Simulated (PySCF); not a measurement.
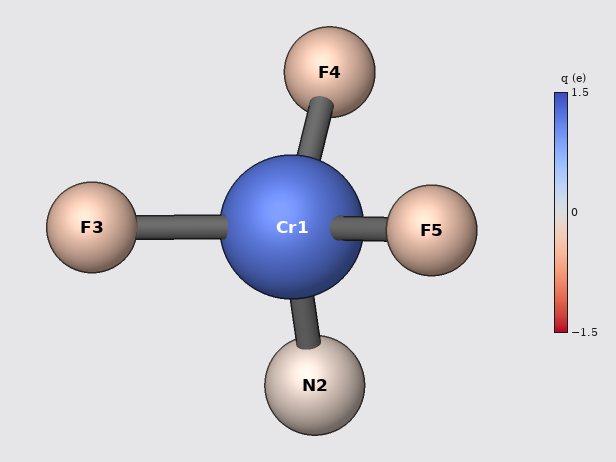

Atoms are coloured by their Mulliken charges. Charge 0, singlet. The geometry was computed by an optimisation with PBE0/def2-SVP. Method: RKS-based PBE0, Cr def2-SVP, N def2-SVP, F def2-SVP; non-relativistic; density fitting (PySCF 2.14.0).

List the Mulliken charges.

```json
{"atom": "Cr1", "value (e)": "1.17"}
{"atom": "N2", "value (e)": "−0.15"}
{"atom": "F3", "value (e)": "−0.34"}
{"atom": "F4", "value (e)": "−0.34"}
{"atom": "F5", "value (e)": "−0.34"}
```

Mulliken values depend strongly on the basis set and can even reverse the polarity of a bond. The search tried a few shapes and spins; others may lie lower.

The PySCF run behind this (5 atoms in its input) took 57 s of wall time on 2 threads of Arm Neoverse N1. The host was shared with other jobs, which can slow a run.
